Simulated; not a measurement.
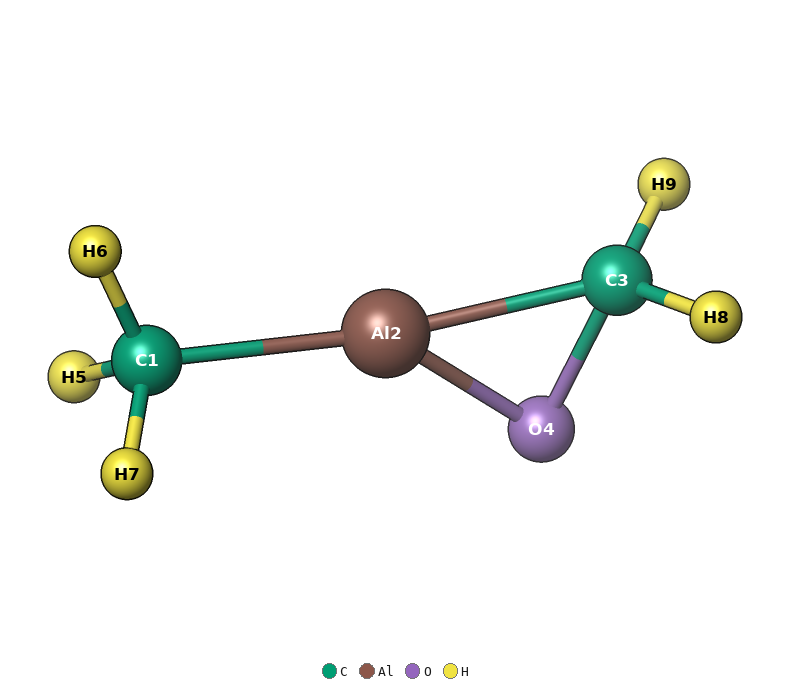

The geometry was computed by an optimisation with PBE0-D4/def2-TZVP. No frequency run is at hand to confirm it as a minimum.

Give these bond angles: Al2–C1–H5, Al2–C1–H6, Al2–C1–H7, C1–Al2–C3, C1–Al2–O4, C3–Al2–O4, Al2–C3–O4, Al2–C3–H8, Al2–C3–H9, O4–C3–H8, O4–C3–H9, Al2–O4–C3.

```csv
angle,degrees
Al2–C1–H5,110.3
Al2–C1–H6,112.2
Al2–C1–H7,110.1
C1–Al2–C3,171.7
C1–Al2–O4,139.6
C3–Al2–O4,48.7
Al2–C3–O4,59.5
Al2–C3–H8,123.8
Al2–C3–H9,123.8
O4–C3–H8,112.4
O4–C3–H9,112.4
Al2–O4–C3,71.8
```

Timing: the PBE0-D4/def2-TZVP run behind this (9 atoms in its input) needed 25 s (wall time) on 2 threads of Intel Xeon Platinum 8488C. The host was shared with other jobs. The program was a development build.
